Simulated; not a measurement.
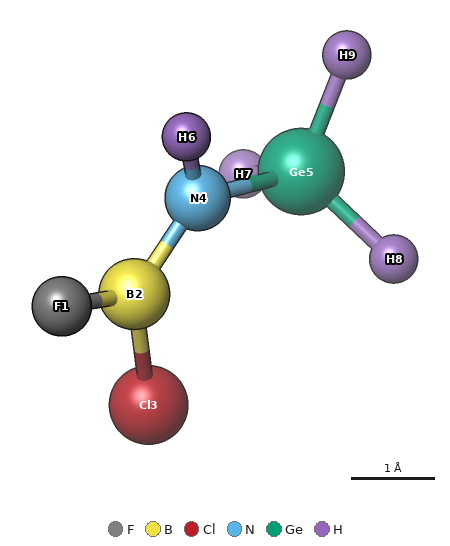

Fig. 1: The structure as given in the input (ball-and-stick view, seen at a tilt; atoms are numbered from 1 in the order of the input). Sticks mark near contacts. Bond lengths as drawn: B–Cl 1.79 Å, B–F 1.34 Å, B–N 1.40 Å, Ge–H 1.55 Å, Ge–N 1.87 Å and H–N 1.02 Å.

Nudged elastic band, with input and output: GeBNH4ClF

System: GeBNH4ClF.
Method: RKS PBE-D4/def2-SVP.

It belongs to a series of runs on one base structure; here: band between the two ends. Figures and captions count atoms from 1; the log counts them from 0 in places.

### The input
```yaml
crystal:
  periodic: [false, false, false]
  atoms:
    - { symbol: F, position_ang: [-0.541034, 1.561123, 2.282728] }
    - { symbol: B, position_ang: [-0.504902, 0.570974, 1.379825] }
    - { symbol: Cl, position_ang: [-1.433245, -0.914199, 1.731916] }
    - { symbol: "N", position_ang: [0.231871, 0.67623, 0.189584] }
    - { symbol: Ge, position_ang: [0.359607, -0.635815, -1.14366] }
    - { symbol: H, position_ang: [0.746867, 1.547511, 0.033857] }
    - { symbol: H, position_ang: [-1.044, -0.918689, -1.727839] }
    - { symbol: H, position_ang: [0.983188, -1.919302, -0.547907] }
    - { symbol: H, position_ang: [1.290047, -0.014032, -2.215602] }
basis:
  gaussian: { orbitals: def2-SVP }
hamiltonian:
  xc: pbe
  dispersion: d4
neb:
  order_check: false
  images: 7
  f_tol: 0.05
  max_iterations: 60
  initial_path: idpp
  final_atoms:
    - { symbol: F, position_ang: [-0.48712541, 1.47476355, 2.35241043] }
    - { symbol: B, position_ang: [-0.62949167, 0.75992716, 1.22743424] }
    - { symbol: Cl, position_ang: [-2.28845781, 0.37375645, 0.68794292] }
    - { symbol: "N", position_ang: [0.4741938, 0.31555056, 0.48270979] }
    - { symbol: Ge, position_ang: [0.39566126, -0.69063528, -1.09779859] }
    - { symbol: H, position_ang: [1.40579489, 0.56018425, 0.83079404] }
    - { symbol: H, position_ang: [-0.30914439, -2.03882166, -0.81922472] }
    - { symbol: H, position_ang: [1.87772599, -0.91437166, -1.49308371] }
    - { symbol: H, position_ang: [-0.35075767, 0.11344763, -2.18828242] }
```

Launched with:
```bash
dft run input.yaml --threads 2 --pin off --max-ram 3072MiB --backend cpu --events-out ev --progress --plain --runs-dir out
```

### What the program printed
```
Engine: dft, aarch64-unknown-linux-gnu
Functional definition: PBE
  parameter kappa = 0.804
  parameter beta = 0.06672455060314922
  exchange = pbe_x(kappa = kappa, mu = beta*pi^2/3)
  correlation = pbe_c(beta = beta)
1252 factors; their error is unknown
mean field evaluation 1: about -73951.1059 eV, gradient 6.6e1 eV
mean field evaluation 2: about -73922.0106 eV, gradient 1.2e2 eV
mean field evaluation 4: about -73959.1734 eV, gradient 1.1e1 eV
mean field evaluation 8: about -73959.3510 eV, gradient 1.6e-1 eV
mean field evaluation 16: about -73959.2810 eV, gradient 1.3e-4 eV
mean field -73959.28098396 eV, -2717.9534447594 hartree, gradient 3.4e-5 eV, S^2 0.000000; 0 other end points of the search recorded, 0 dependent functions left out
the calculation of the forces begins
reference -73959.28102030 eV, -2717.9534460947 hartree; 37, 37 occupied and 75, 75 virtual orbitals, 1252 factors
1252 factors; their error is unknown
mean field evaluation 32: about -73959.2809 eV, gradient 5.9e-4 eV
mean field -73959.28087158 eV, -2717.9534406296 hartree, gradient 5.0e-5 eV, S^2 0.000000; 0 other end points of the search recorded, 0 dependent functions left out
[... from here on the field's lines of each further geometry are left out, up to the last ...]
NEB iter   1: max|band force component| = 5.259e-1 eV/Å  barrier→ = 0.1678 eV  barrier← = 0.1677 eV  Δτ_max = 0.1809 Å  (243 SCF iters)
NEB iter   2: max|band force component| = 2.495e-1 eV/Å  barrier→ = 0.0562 eV  barrier← = 0.0562 eV  CI = image 4  Δτ_max = 0.0355 Å  (197 SCF iters)
NEB iter   3: max|band force component| = 3.119e-1 eV/Å  barrier→ = 0.0487 eV  barrier← = 0.0487 eV  CI = image 4  Δτ_max = 0.0180 Å  (201 SCF iters)
NEB iter   4: max|band force component| = 1.462e-1 eV/Å  barrier→ = 0.0477 eV  barrier← = 0.0477 eV  CI = image 4  Δτ_max = 0.0130 Å  (200 SCF iters)
NEB iter   5: max|band force component| = 9.672e-2 eV/Å  barrier→ = 0.0466 eV  barrier← = 0.0466 eV  CI = image 4  Δτ_max = 0.0081 Å  (200 SCF iters)
the calculation of the forces begins
reference -73959.27299290 eV, -2717.9531510935 hartree; 37, 37 occupied and 75, 75 virtual orbitals, 1252 factors
1252 factors; their error is unknown
mean field -73959.23770945 eV, -2717.9518544506 hartree, gradient 1.2e-5 eV, S^2 0.000000; 1 other end points of the search recorded, 0 dependent functions left out
the calculation of the forces begins
reference -73959.23774586 eV, -2717.9518557886 hartree; 37, 37 occupied and 75, 75 virtual orbitals, 1252 factors
NEB iter   6: max|band force component| = 4.165e-2 eV/Å  barrier→ = 0.0463 eV  barrier← = 0.0463 eV  CI = image 4  Δτ_max = 0.0000 Å  (366 SCF iters)
```

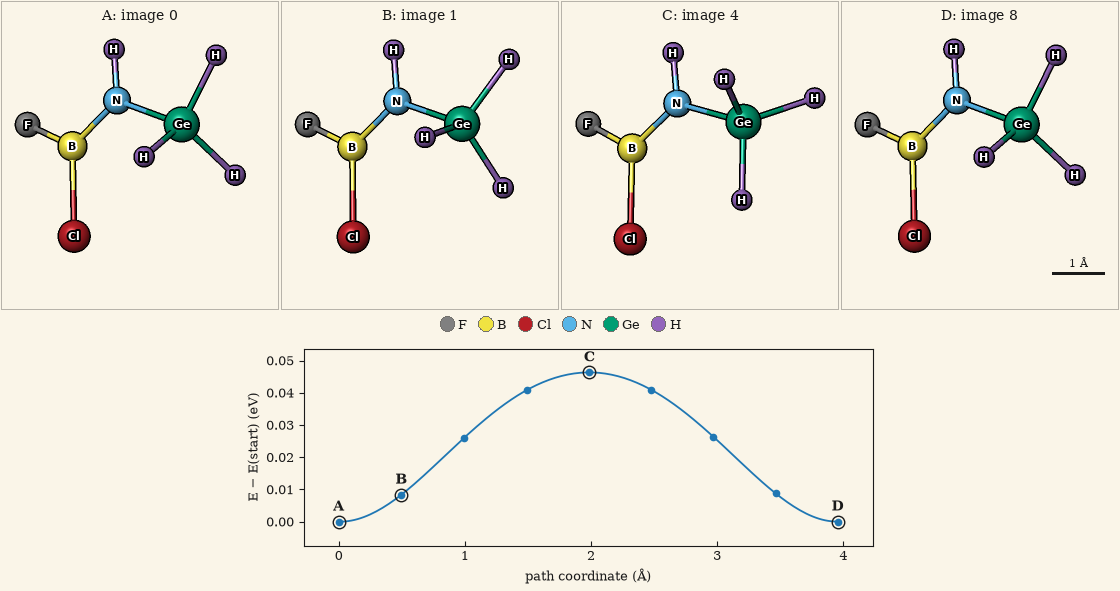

Fig. 2: Images of the last band (counted from 0; ball-and-stick, seen at a tilt) above the energy along the path; the line is a cubic interpolation that uses the forces. The highest image is number 4, 0.046 eV above the start and 0.046 eV above the end (the climbing image); start and end have the same energy. The path is 3.95 Å long. The band converged in 6 iterations.

```
Total energy: -73959.44970368 eV, -2717.9596450947 hartree
Atom 0 at    -0.545528     1.696114     2.170248 Å, force    -0.000212     0.006572     0.007344 eV/Å
Atom 1 at    -0.708340     0.811451     1.173170 Å, force    -0.032070    -0.006997     0.003110 eV/Å
Atom 2 at    -2.354001     0.177973     0.907862 Å, force     0.023585     0.009227     0.003245 eV/Å
Atom 3 at     0.389213     0.417883     0.386853 Å, force     0.013089    -0.012436    -0.018892 eV/Å
Atom 4 at     0.479684    -0.777326    -1.051923 Å, force    -0.002945     0.003065     0.004461 eV/Å
Atom 5 at     1.278590     0.858133     0.646357 Å, force    -0.006832     0.000673     0.002446 eV/Å
Atom 6 at    -0.939486    -1.326381    -1.283976 Å, force     0.002759     0.001565     0.001095 eV/Å
Atom 7 at     1.480211    -1.901932    -0.678949 Å, force     0.001661    -0.002331    -0.000020 eV/Å
Atom 8 at     1.008055    -0.002113    -2.286740 Å, force     0.000965     0.000663    -0.002788 eV/Å
Dipole moment:     0.438258    -0.147924    -0.303235 e Å
this run last wrote the band of iteration 6 to [file]
```

### The last band as extended XYZ (Å, eV, eV/Å)
```
9
Properties=species:S:1:pos:R:3:forces:R:3 image=0 energy=-73959.49599
F    -0.5410    1.5611    2.2827   -0.0001   0.0011   0.0008
B    -0.5049    0.5710    1.3798    0.0006  -0.0011  -0.0023
Cl   -1.4332   -0.9142    1.7319   -0.0001   0.0004  -0.0002
N     0.2319    0.6762    0.1896   -0.0010  -0.0001   0.0022
Ge    0.3596   -0.6358   -1.1437   -0.0005  -0.0017  -0.0003
H     0.7469    1.5475    0.0339    0.0007   0.0009   0.0003
H    -1.0440   -0.9187   -1.7278    0.0002  -0.0003   0.0003
H     0.9832   -1.9193   -0.5479    0.0001   0.0003  -0.0005
H     1.2900   -0.0140   -2.2156    0.0000   0.0004  -0.0002
9
Properties=species:S:1:pos:R:3:forces:R:3 image=1 energy=-73959.48762
F    -0.5553    1.6028    2.2488   -0.0004   0.0078   0.0044
B    -0.5743    0.6213    1.3356   -0.0095  -0.0199  -0.0047
Cl   -1.7459   -0.7067    1.5674    0.0205  -0.0010   0.0032
N     0.2915    0.6264    0.2299    0.0046   0.0057   0.0040
Ge    0.3985   -0.6672   -1.1225   -0.0027   0.0009   0.0023
H     0.9470    1.4109    0.1652   -0.0088   0.0055  -0.0095
H    -1.0276   -1.0069   -1.6052   -0.0029   0.0090  -0.0090
H     1.1235   -1.9284   -0.5913   -0.0120  -0.0047   0.0063
H     1.2311    0.0017   -2.2450    0.0112  -0.0032   0.0030
9
Properties=species:S:1:pos:R:3:forces:R:3 image=2 energy=-73959.46997
F    -0.5512    1.6398    2.2191    0.0016   0.0126   0.0035
B    -0.6346    0.6778    1.2876   -0.0232  -0.0262  -0.0002
Cl   -2.0195   -0.4437    1.3850    0.0280  -0.0002   0.0069
N     0.3336    0.5623    0.2755    0.0097  -0.0013  -0.0058
Ge    0.4349   -0.7019   -1.1038   -0.0024   0.0037   0.0042
H     1.0988    1.2431    0.3142   -0.0105   0.0102  -0.0073
H    -1.0001   -1.1049   -1.4953   -0.0036   0.0113  -0.0100
H     1.2567   -1.9291   -0.6322   -0.0135  -0.0072   0.0059
H     1.1698    0.0105   -2.2672    0.0139  -0.0029   0.0028
9
Properties=species:S:1:pos:R:3:forces:R:3 image=3 energy=-73959.45516
F    -0.5467    1.6734    2.1907    0.0074   0.0120   0.0086
B    -0.6802    0.7420    1.2334   -0.0410  -0.0262  -0.0072
Cl   -2.2273   -0.1438    1.1669    0.0288   0.0058   0.0077
N     0.3663    0.4899    0.3288    0.0170  -0.0060  -0.0096
Ge    0.4632   -0.7394   -1.0811   -0.0014   0.0053   0.0062
H     1.2094    1.0547    0.4770   -0.0102   0.0098  -0.0031
H    -0.9698   -1.2110   -1.3881   -0.0021   0.0069  -0.0057
H     1.3768   -1.9211   -0.6631   -0.0076  -0.0058   0.0031
H     1.0967    0.0092   -2.2816    0.0092  -0.0019   0.0000
9
Properties=species:S:1:pos:R:3:forces:R:3 image=4 energy=-73959.44967
F    -0.5455    1.6961    2.1702   -0.0002   0.0066   0.0073
B    -0.7083    0.8115    1.1732   -0.0321  -0.0070   0.0031
Cl   -2.3540    0.1780    0.9079    0.0236   0.0092   0.0032
N     0.3892    0.4179    0.3869    0.0131  -0.0124  -0.0189
Ge    0.4797   -0.7773   -1.0519   -0.0029   0.0031   0.0045
H     1.2786    0.8581    0.6464   -0.0068   0.0007   0.0024
H    -0.9395   -1.3264   -1.2840    0.0028   0.0016   0.0011
H     1.4802   -1.9019   -0.6789    0.0017  -0.0023   0.0000
H     1.0081   -0.0021   -2.2867    0.0010   0.0007  -0.0028
9
Properties=species:S:1:pos:R:3:forces:R:3 image=5 energy=-73959.45510
F    -0.5568    1.7164    2.1529   -0.0030   0.0062   0.0075
B    -0.7166    0.8843    1.1114   -0.0261  -0.0015   0.0026
Cl   -2.3880    0.4983    0.6234    0.0225   0.0135  -0.0029
N     0.4018    0.3491    0.4482    0.0095  -0.0132  -0.0195
Ge    0.4824   -0.8139   -1.0177   -0.0043   0.0020   0.0048
H     1.3082    0.6554    0.8173   -0.0040  -0.0066   0.0079
H    -0.9111   -1.4463   -1.1879    0.0043  -0.0054   0.0064
H     1.5633   -1.8745   -0.6866    0.0095   0.0022  -0.0033
H     0.9051   -0.0150   -2.2781   -0.0085   0.0028  -0.0035
9
Properties=species:S:1:pos:R:3:forces:R:3 image=6 energy=-73959.46967
F    -0.5783    1.7458    2.1288    0.0010   0.0026   0.0087
B    -0.7048    0.9569    1.0508   -0.0237  -0.0025  -0.0099
Cl   -2.3308    0.7996    0.3324    0.0221   0.0156  -0.0073
N     0.4042    0.2813    0.5136    0.0073  -0.0072  -0.0077
Ge    0.4720   -0.8481   -0.9800   -0.0018   0.0028   0.0053
H     1.2969    0.4473    0.9889   -0.0036  -0.0098   0.0096
H    -0.8847   -1.5688   -1.1018    0.0033  -0.0112   0.0096
H     1.6276   -1.8414   -0.6982    0.0113   0.0068  -0.0057
H     0.7865   -0.0188   -2.2516   -0.0159   0.0029  -0.0027
9
Properties=species:S:1:pos:R:3:forces:R:3 image=7 energy=-73959.48718
F    -0.5998    1.7796    2.0990   -0.0002   0.0016   0.0084
B    -0.6764    1.0259    0.9927   -0.0125  -0.0018  -0.0174
Cl   -2.1951    1.0796    0.0544    0.0182   0.0099  -0.0052
N     0.3939    0.2177    0.5762    0.0030  -0.0015   0.0036
Ge    0.4525   -0.8803   -0.9420   -0.0019   0.0017   0.0034
H     1.2389    0.2429    1.1547   -0.0034  -0.0097   0.0058
H    -0.8576   -1.6920   -1.0249    0.0028  -0.0098   0.0082
H     1.6764   -1.8033   -0.7159    0.0084   0.0068  -0.0059
H     0.6556   -0.0162   -2.2112   -0.0145   0.0028  -0.0009
9
Properties=species:S:1:pos:R:3:forces:R:3 image=8 energy=-73959.49595
F    -0.6372    1.8847    1.9956    0.0033   0.0034  -0.0015
B    -0.6580    1.1091    0.9025   -0.0068  -0.0063   0.0077
Cl   -2.0541    1.2604   -0.2022    0.0023   0.0039   0.0007
N     0.3707    0.1980    0.6160    0.0066  -0.0063  -0.0094
Ge    0.4453   -0.9364   -0.8753    0.0059  -0.0073  -0.0054
H     1.1502    0.1453    1.2781   -0.0086   0.0049  -0.0008
H    -0.7716   -1.8908   -0.8617    0.0020   0.0056   0.0002
H     1.7676   -1.7262   -0.7002   -0.0031   0.0056   0.0005
H     0.4755   -0.0903   -2.1699   -0.0017  -0.0034   0.0079
```

### Results in brief

```csv
quantity,value
outcome,converged
"highest image above the start",0.046 eV
"highest image above the end",0.046 eV
hardware,"2 threads of Arm Neoverse V1, 24 GiB of memory available, shared host"
wall time,97 s (CPU time 3.1 min)
peak memory,0.16 GiB
```

### Remarks

Whether the highest image is a saddle point, and of what order, was not checked.
